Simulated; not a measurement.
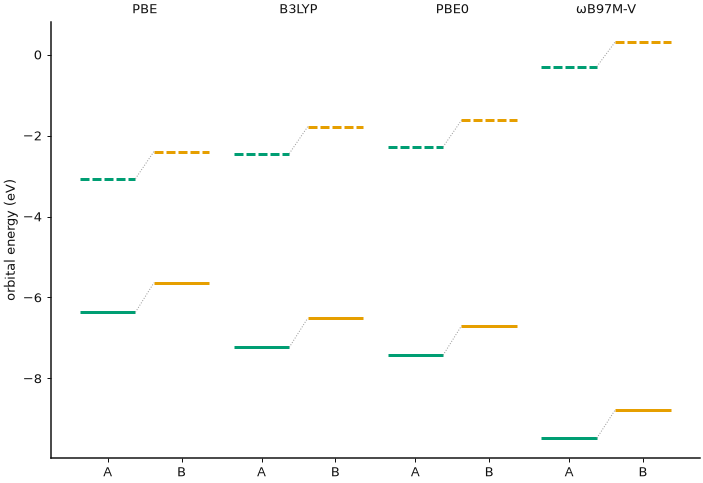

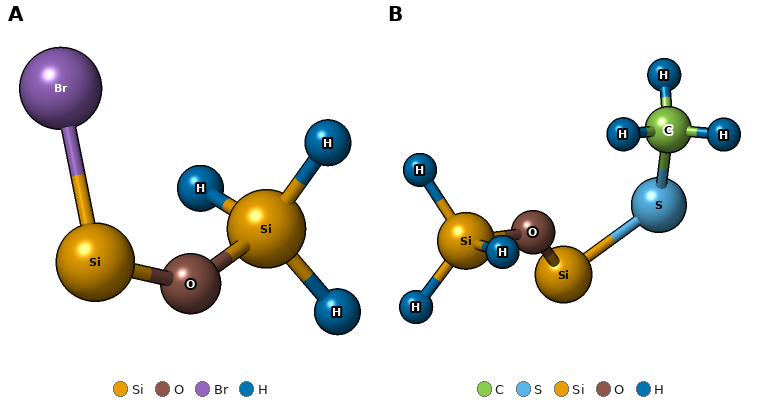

One change: A, Si₂H₃OBr (SMILES [SiH3]O[Si]Br), becomes B, CH₆OSSi₂ (SMILES CS[Si]O[SiH3]). Br on Si is replaced by CH₃S (bound through S). HOMO (solid) and LUMO (dashed) computed in def2-TZVPP at PBE0-D4/def2-TZVP geometries, both minima by their frequencies, gas phase. Empty levels above zero depend strongly on the basis.

### What does the change do to HOMO and LUMO?

PBE: the HOMO rises by 0.73 eV, the LUMO rises by 0.67 eV, and the separation goes from 3.30 to 3.24 eV. B3LYP: the HOMO rises by 0.72 eV, the LUMO rises by 0.67 eV, and the separation goes from 4.79 to 4.73 eV. PBE0: the HOMO rises by 0.73 eV, the LUMO rises by 0.66 eV, and the separation goes from 5.15 to 5.08 eV. ωB97M-V: the HOMO rises by 0.70 eV, the LUMO rises by 0.61 eV, and the separation goes from 9.18 to 9.09 eV.

### Do the functionals agree on the effect?

They agree on the direction for both levels; the HOMO shift lies between 0.70 and 0.73 eV and the LUMO shift between 0.61 and 0.67 eV, while the separations themselves differ by up to 5.9 eV between functionals.

Known limits of this run: one conformer of each flexible molecule.
